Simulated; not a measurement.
## Single-point calculation, with input and output: MnCl$_{3}$

System: MnCl$_{3}$ (P4/mmm, 4 atoms in the cell).
Method: DFT PBE, scalar-relativistic, plane waves, PAW, spin-polarised.

The structure was made by swapping elements on the sites of another compound; it need not be a known phase. It belongs to a series of runs on one base structure; here: Cu3Pd type (P4/mmm, No. 123). Figures and captions count atoms from 1; the log counts them from 0 in places.

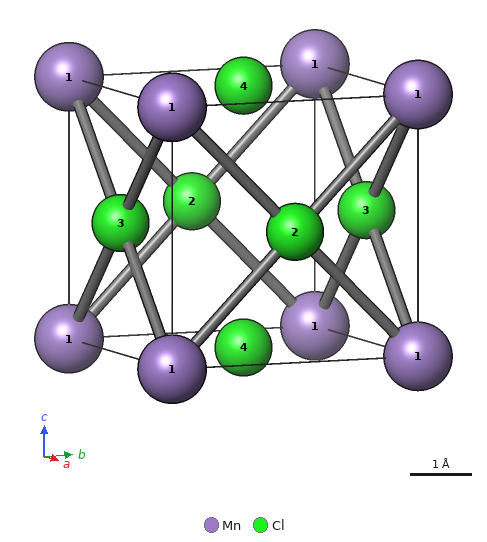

Figure 1. The input geometry (ball-and-stick view of the cell of the calculation, seen slightly off an axis; atoms are numbered from 1 in the order of the input).

The input
```yaml
crystal:
  lattice:
    - [4.4416737065, 0.0, 0.0]
    - [0.0, 4.4416737065, 0.0]
    - [0.0, 0.0, 4.3960195002]
  atoms:
    - { symbol: Mn, position: [0.0, 0.0, 0.0], spin: 4.0 }
    - { symbol: Cl, position: [0.0, 0.5, 0.5] }
    - { symbol: Cl, position: [0.5, 0.0, 0.5] }
    - { symbol: Cl, position: [0.5, 0.5, 0.0] }
basis:
  ecutwfc: 420
kpoints:
  mp_grid: { grid: [4, 4, 4] }
hamiltonian:
  xc: pbe
scf:
  occupations: { method: gaussian, width: 0.1 }
  lower_state_search: "off"
output:
  forces: true
  stress: true
  eigenvalues: true
  populations: true
magnetization:
  spin_polarized: true
```

Run as:
```bash
dft run input.yaml --threads 1 --pin off --max-ram 2560MiB --backend cpu --events-out ev --progress --plain --runs-dir out
```

Output
```
Engine: dft, x86_64-unknown-linux-gnu
Pseudopotentials: kind: paw
Pseudopotential: Mn, paw, valence charge 15, recommended cutoff 420 eV (normal), Mn.paw
Pseudopotential: Cl, paw, valence charge 7, recommended cutoff 420 eV (normal), Cl.paw
Functional definition: PBE
  parameter kappa = 0.804
  parameter beta = 0.06672455060314922
  exchange = pbe_x(kappa = kappa, mu = beta*pi^2/3)
  correlation = pbe_c(beta = beta)
Crystal: 4 atoms, lattice volume = 86.727 Å³
Basis set: ecut = 420 eV, 1743 PW (Γ), exchange–correlation on 60×60×60 points (8 copies of the dense FFT grid, shifted against one another)
Bands: 24, of which v1, the nominal top of the filled ones, is band 18 counted from 1 (17 counted from 0)
Symmetry: 16 space group operations
Space group: P4/mmm (ITA 123), of the structure as read, at distance tolerance 4.4e-5 Å
Magnetic group: BNS 123.339 (UNI 999), of the structure as read, at distance tolerance 4.4e-5 Å
k-points: 18 of 64
Non-local potential: Mn, projectors of the file, l = 0: 3, l = 1: 2, l = 2: 3, l = 3: 1
Non-local potential: Cl, projectors of the file, l = 0: 2, l = 1: 2, l = 2: 2
PAW form: soft (Blöchl's): semilocal exchange-correlation on the pseudo side does not see the compensation charge
PAW one-centre angular grid: Mn, 590 points (default); XC on 64 Gauss nodes
PAW one-centre angular grid: Cl, 110 points (default); XC on 64 Gauss nodes
Initial density: superposition of atomic densities (chi_scale 0.1, normalization cell, long waves kept (reshape's long-wave potential 0.03 eV rms))
Starting moments: Σ|m| = 4 μB on 1 of 4 sites
Initial wavefunctions: pseudopotential atomic-orbital guess
Functional: x = pbe(κ = 0.804, μ = 0.2195149727645171), c = pbe(β = 0.06672455060314922)
SCF iter   1: F=—  HF=-7164.447814 eV  |F-HF|=—  |Δ(HF+E_count)|=         —  Δρ=3.94e-1 (↑1.22e-1 ↓3.94e-1)  dr2=2.93e2  dr2_m=1.63e1  M=0.140 μB ∫|m|=0.226 μB  β_m=0.30  ethr=3.10e-3  ⟨swp⟩=5.3  Hψ=3455  notcnv=0
preconditioner: auto → Kerker (q_TF=auto, 2.356 Å⁻¹)  [metal: Δε(μ)=0.027 eV  Ē_g=8.808 eV  σ=0.100 eV  W_gap=0.15  n_scr=18 (ndim 8)  ℏωp=21.1 eV  f_vac=0.000  D(μ)=2.89/eV (n_scr^D=18)]
spin=Collinear: Kerker preconditioning applied to the charge; magnetization (m = ρ↑ − ρ↓) channel mixes plain (no charge-response kernel on spin).
SCF iter   2: F=—  HF=-7144.446460 eV  |F-HF|=—  |Δ(HF+E_count)|=    2.00e1  Δρ=1.39e-1 (↑1.39e-1 ↓9.68e-2)  dr2=4.23e1  dr2_m=4.14e-1  M=3.962 μB ∫|m|=3.964 μB  β_m=0.30  ethr=3.10e-3  ⟨swp⟩=4.2  Hψ=2630  notcnv=0  defer=33
SCF iter   3: F=—  HF=-7137.262056 eV  |F-HF|=—  |Δ(HF+E_count)|=    7.18e0  Δρ=7.17e-2 (↑2.12e-2 ↓7.17e-2)  dr2=5.27e0  dr2_m=7.52e-1  M=4.358 μB ∫|m|=4.827 μB  β_m=0.30  ethr=3.10e-3  ⟨swp⟩=3.8  Hψ=2297  notcnv=0  defer=35
Mixer restart at iter 3: flushing history
spin-set hold released at iteration 3 (the charge has settled, or the pull on large starting moments outlasts its swing): the magnetisation degrees of freedom join the quasi-Newton model from the next iteration; the mixer history was flushed
SCF iter   4: F=—  HF=-7136.648810 eV  |F-HF|=—  |Δ(HF+E_count)|=   6.13e-1  Δρ=4.13e-2 (↑3.55e-2 ↓4.13e-2)  dr2=9.03e-2  dr2_m=1.14e0  M=4.746 μB ∫|m|=4.881 μB  β_m=0.38  ethr=3.10e-3  ⟨swp⟩=3.2  Hψ=2048  notcnv=0  defer=42
SCF iter   5: F=—  HF=-7136.808091 eV  |F-HF|=—  |Δ(HF+E_count)|=   1.59e-1  Δρ=2.62e-2 (↑2.36e-2 ↓2.62e-2)  dr2=4.17e-2  dr2_m=4.81e-1  M=4.730 μB ∫|m|=4.911 μB  β_m=0.69  ethr=2.51e-4  ⟨swp⟩=2.5  Hψ=1583  notcnv=0  defer=42
SCF iter   6: F=—  HF=-7136.947340 eV  |F-HF|=—  |Δ(HF+E_count)|=   1.39e-1  Δρ=2.37e-3 (↑2.27e-3 ↓2.37e-3)  dr2=1.95e-2  dr2_m=1.70e-3  M=4.622 μB ∫|m|=5.063 μB  β_m=0.73  ethr=1.16e-4  ⟨swp⟩=2.5  Hψ=1703  notcnv=0  defer=42
SCF iter   7: F=—  HF=-7136.948520 eV  |F-HF|=—  |Δ(HF+E_count)|=   1.18e-3  Δρ=2.40e-3 (↑2.40e-3 ↓2.11e-3)  dr2=1.27e-2  dr2_m=2.37e-3  M=4.530 μB ∫|m|=5.143 μB  β_m=0.70  ethr=5.42e-5  ⟨swp⟩=1.6  Hψ=1061  notcnv=0  defer=42
SCF iter   8: F=—  HF=-7136.949386 eV  |F-HF|=—  |Δ(HF+E_count)|=   8.66e-4  Δρ=1.92e-3 (↑1.80e-3 ↓1.92e-3)  dr2=1.04e-3  dr2_m=2.63e-3  M=4.446 μB ∫|m|=5.223 μB  β_m=0.85  ethr=3.53e-5  ⟨swp⟩=1.1  Hψ=864  notcnv=0  defer=40
SCF iter   9: F=—  HF=-7136.955995 eV  |F-HF|=—  |Δ(HF+E_count)|=   6.61e-3  Δρ=1.69e-3 (↑1.62e-3 ↓1.69e-3)  dr2=1.17e-4  dr2_m=2.17e-3  M=4.254 μB ∫|m|=5.418 μB  β_m=0.92  ethr=2.90e-6  ⟨swp⟩=2.0  Hψ=1367  notcnv=0  defer=40
SCF iter  10: F=—  HF=-7136.964555 eV  |F-HF|=—  |Δ(HF+E_count)|=   8.56e-3  Δρ=1.42e-3 (↑1.42e-3 ↓1.34e-3)  dr2=3.87e-4  dr2_m=1.46e-3  M=4.044 μB ∫|m|=5.648 μB  β_m=0.56  ethr=3.24e-7  ⟨swp⟩=3.0  Hψ=1903  notcnv=0  defer=38
SCF iter  11: F=—  HF=-7136.963202 eV  |F-HF|=—  |Δ(HF+E_count)|=   1.35e-3  Δρ=2.84e-3 (↑2.03e-3 ↓2.84e-3)  dr2=1.89e-3  dr2_m=4.30e-3  M=4.000 μB ∫|m|=5.725 μB  β_m=0.73  ethr=3.24e-7  ⟨swp⟩=3.1  Hψ=1986  notcnv=0  defer=38  recentre
SCF iter  12: F=—  HF=-7136.966308 eV  |F-HF|=—  |Δ(HF+E_count)|=   3.11e-3  Δρ=9.29e-4 (↑8.16e-4 ↓9.29e-4)  dr2=2.97e-5  dr2_m=6.00e-4  M=4.017 μB ∫|m|=5.677 μB  β_m=0.74  ethr=3.24e-7  ⟨swp⟩=3.0  Hψ=1899  notcnv=0  defer=38
SCF iter  13: F=—  HF=-7136.965541 eV  |F-HF|=—  |Δ(HF+E_count)|=   7.67e-4  Δρ=1.63e-3 (↑1.27e-3 ↓1.63e-3)  dr2=3.38e-4  dr2_m=1.59e-3  M=4.000 μB ∫|m|=5.713 μB  β_m=0.75  ethr=8.25e-8  ⟨swp⟩=3.1  Hψ=1867  notcnv=0  defer=38  recentre
SCF iter  14: F=—  HF=-7136.967139 eV  |F-HF|=—  |Δ(HF+E_count)|=   1.60e-3  Δρ=1.32e-4 (↑1.32e-4 ↓1.07e-4)  dr2=1.28e-5  dr2_m=9.89e-6  M=4.004 μB ∫|m|=5.695 μB  β_m=0.83  ethr=8.25e-8  ⟨swp⟩=3.0  Hψ=1784  notcnv=0  defer=38
SCF iter  15: F=—  HF=-7136.967210 eV  |F-HF|=—  |Δ(HF+E_count)|=   7.16e-5  Δρ=7.90e-5 (↑5.29e-5 ↓7.90e-5)  dr2=2.84e-6  dr2_m=3.24e-6  M=4.003 μB ∫|m|=5.698 μB  β_m=0.91  ethr=3.56e-8  ⟨swp⟩=2.0  Hψ=1407  notcnv=0  defer=38
SCF iter  16: F=—  HF=-7136.967209 eV  |F-HF|=—  |Δ(HF+E_count)|=   1.52e-6  Δρ=8.92e-5 (↑7.20e-5 ↓8.92e-5)  dr2=1.24e-6  dr2_m=5.00e-6  M=4.003 μB ∫|m|=5.698 μB  β_m=0.91  ethr=7.88e-9  ⟨swp⟩=1.6  Hψ=965  notcnv=0  defer=38
SCF iter  17: F=—  HF=-7136.967212 eV  |F-HF|=—  |Δ(HF+E_count)|=   3.21e-6  Δρ=6.22e-5 (↑4.73e-5 ↓6.22e-5)  dr2=3.85e-7  dr2_m=2.26e-6  M=4.004 μB ∫|m|=5.696 μB  β_m=0.96  ethr=3.45e-9  ⟨swp⟩=3.2  Hψ=1622  notcnv=0  defer=38
SCF iter  18: F=—  HF=-7136.967214 eV  |F-HF|=—  |Δ(HF+E_count)|=   1.87e-6  Δρ=2.86e-5 (↑2.29e-5 ↓2.86e-5)  dr2=9.65e-8  dr2_m=5.03e-7  M=4.003 μB ∫|m|=5.697 μB  β_m=0.98  ethr=2.78e-10  ⟨swp⟩=5.9  Hψ=3865  notcnv=0
SCF iter  19: F=-7136.967214 eV  HF=-7136.967214 eV  |F-HF|=3.78e-8  |Δ(HF+E_count)|=   4.96e-7  Δρ=8.54e-6 (↑7.20e-6 ↓8.54e-6)  dr2=4.36e-9  dr2_m=4.78e-8  M=4.003 μB ∫|m|=5.697 μB  ethr=2.68e-10  ⟨swp⟩=4.0  Hψ=2578  notcnv=0
SCF 1 converged in 19 iterations: F = -7136.967214 eV  dr2 = 4.36e-9
  greatest PAW one-centre occupation: 1.004 electrons in one spin orbital (limit 2), on the Mn atom at site 0 (counted from 0), in its partial waves of l = 1
```

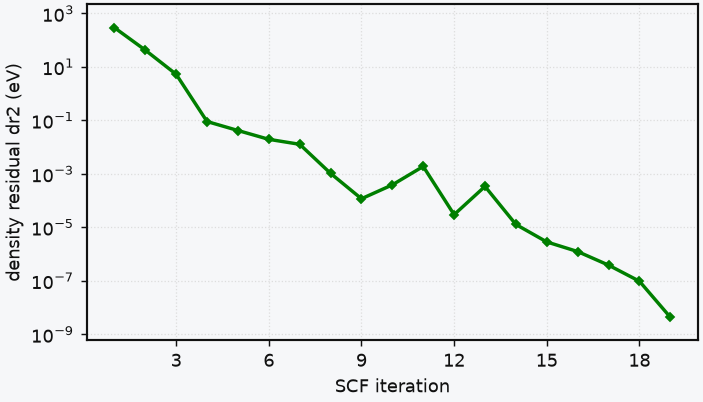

Figure 2. Convergence of the self-consistent field: density residual dr2 against the SCF iteration. The residual falls unevenly and jumps up by a factor of two or more 3 times on the way down.

```
SCF converged after 19 iterations
Magnetization: 4.0034 μB (20.0017 up, 15.9983 down)
Absolute magnetization: 5.6969 μB (∫|ρ↑−ρ↓|, with the PAW one-centre terms)
Spin contamination: 0.9820 ħ² per cell (⟨S²⟩ above its minimum at these occupations)
Per-site moments (μB) at R_I (Å): [(4.713375509163694, 1.2889132119143814), (-0.2608892628389576, 1.2889132119143814), (-0.260889262838958, 1.2889132119143814), (-0.2962918542273681, 1.2889132119143814)]
Free energy (F): -7136.967214 eV
Harris-Foulkes:  -7136.967214 eV  (|F-HF|=3.78e-8)
Internal energy: -7136.942294 eV  (E = F + TS)
E sigma→0 (E₀):  -7136.954754 eV
Entropy (-TS):   -0.024921 eV (-6.230 meV/atom)
Fermi energy:    5.039664 eV
--- Per-component energies (eV) ---
  E_band       = -405.342737
  E_kinetic    = 775.793107
  E_local      = -3177.886464  (includes V_loc(G=0)·N_el)
  E_nonlocal   = 341.845263
  E_hartree    = 1230.176273
  E_xc         = -427.442972
  E_vxc        = -501.309717  (∫ρ·V_xc dr)
  E_paw        = -3287.148900  (= ΣΔE_a)
  E_vpaw       = -304.135909  (= ΣTr[D̂ρ^β])
  E_aug_tail   = 0.000262  (compensation charges beyond the density's cutoff)
  E_ewald      = -2592.278862
  E_smearing   = -0.024921  (= −TS)
  E_closure    = -0.000000  (closes the sum)
  Σ components = -7136.967214   (vs F -7136.967214, Δ=0.00e0)
--- Forces (eV/Å), atoms counted from 1 ---
  atom   1  Mn    -0.00000000     0.00000000     0.00000000
  atom   2  Cl     0.00000000    -0.00000000     0.00000000
  atom   3  Cl     0.00000000     0.00000000     0.00000000
  atom   4  Cl     0.00000000     0.00000000     0.00000000
  max |Σ_I F_I| component: 1.64e-29 eV/Å
--- Stress (GPa, compression-positive) ---
       -1.259528       0.000000       0.000000
        0.000000      -1.259528       0.000000
        0.000000       0.000000      -1.788394
  P = ⅓ Tr σ = -1.4358 GPa (-14.358 kbar)
--- Band table (eV; the first three rows and the last of 36) ---
  k-point 0 ↑: bands = ["-77.2405", "-45.9798", "-45.9798", "-45.9791", "-9.8732", "-8.0830", "-8.0523", "1.3087", "1.3087", "1.3552", "1.8330", "1.8431", "1.8834", "1.8858", "1.8858", "3.6752", "3.6752", "3.6754", "5.1317", "5.1317", "5.1324", "5.3043", "12.6627", "12.6929"]
  k-point 1 ↑: bands = ["-77.2405", "-45.9798", "-45.9798", "-45.9792", "-9.6618", "-8.3269", "-8.0593", "1.2481", "1.2481", "1.3696", "1.6009", "1.8838", "1.8875", "2.1503", "2.1503", "3.5774", "3.5774", "3.7226", "4.1497", "4.9144", "4.9144", "6.6620", "11.2699", "12.5889"]
  k-point 2 ↑: bands = ["-77.2405", "-45.9798", "-45.9798", "-45.9793", "-9.2846", "-8.7669", "-8.0351", "1.1857", "1.1857", "1.3815", "1.4603", "1.8917", "1.9381", "2.8228", "2.8228", "2.9425", "2.9425", "3.5451", "3.7577", "4.8575", "4.8575", "8.3050", "9.4460", "11.9339"]
  k-point 17 ↓: bands = ["-72.2173", "-41.0459", "-41.0459", "-41.0450", "-8.9467", "-8.9062", "-8.9062", "0.2808", "0.7587", "0.7587", "0.8006", "4.7787", "4.8055", "4.8055", "4.8763", "4.9060", "6.3165", "6.3171", "6.3171", "6.4189", "6.4334", "6.7470", "14.6895", "14.7076"]
--- Löwdin populations: 4 sites ---
  site symbol       q [e]    m [muB]
     0     Mn     13.6983     4.8107
     1     Cl      7.3887    -0.2658
     2     Cl      7.3887    -0.2658
     3     Cl      7.3696    -0.3022
  spilling = 0.004299 (of n_electrons = 36.000000)
```

File populations.tsv
```
# site	symbol	l	j	q_up	q_dn
# orbitals = lowdin
# n_electrons = 36.000000
# spilling = 0.004299
0	Mn	0_3S	-	0.999978	0.999974
0	Mn	0_4S	-	0.264779	0.184829
0	Mn	1_3P	-	2.999918	2.999714
0	Mn	2_3D	-	4.989825	0.259270
1	Cl	0_3S	-	0.992291	0.989054
1	Cl	1_3P	-	2.569167	2.838160
2	Cl	0_3S	-	0.992291	0.989054
2	Cl	1_3P	-	2.569167	2.838160
3	Cl	0_3S	-	0.992771	0.989806
3	Cl	1_3P	-	2.540925	2.846093
```

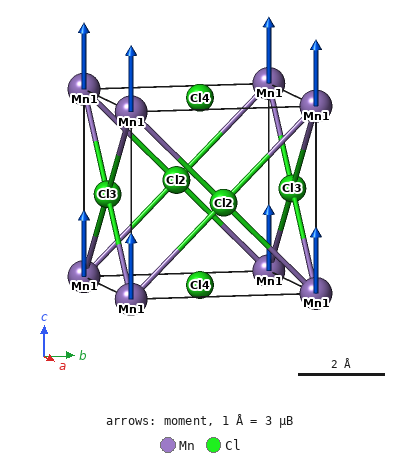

Figure 3. Magnetic moments of the sites as blue arrows (ball-and-stick view of the cell of the calculation, seen slightly off an axis; atoms are numbered from 1 in the order of the input); small moments hardly show. The run is collinear, so the axis drawn is arbitrary. Site moments: Mn1 (4.71 μB); Cl4 (−0.30 μB); Cl2, Cl3 (−0.26 μB). They are counted near the atoms and needn't add up to the moment of the cell.

Summary

- outcome: converged
- space group (tolerance 0.01 Å): P4/mmm (123)
- electrons treated: 36
- free energy: −7136.9672 eV
- Fermi energy: 5.040 eV
- gap on the k-point mesh: none (metallic)
- net moment of the cell: 4.00 μB
- integrated absolute moment: 5.70 μB
- pressure: −1.44 GPa
- largest force (length of the vector): under 0.001 eV/Å
- hardware: 1 thread of Intel Xeon (Sapphire Rapids), 176 GiB of memory available, shared host
- wall time: 7.8 s
- peak memory: 0.41 GiB
